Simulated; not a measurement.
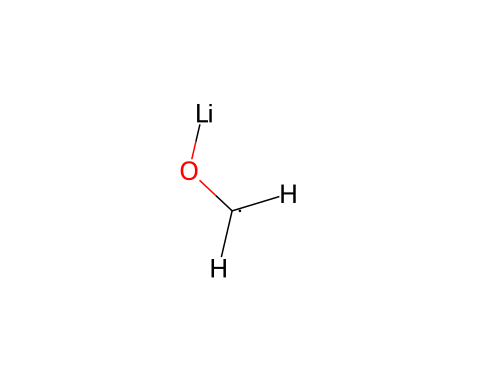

(Drawn from a calculation with the program.)

A structural formula. The species is neutral and a spin doublet.

Transcribe the drawing into SMILES.

[Li][O][CH2]

What is the molecular formula?

CH2LiO.

Run time: the PBE0-D4/def2-TZVP relaxation behind this (5 atoms in its input) took 17 s of wall time on 2 threads of Arm Neoverse V2. The host was shared, so the time is rough. The program was a development build.
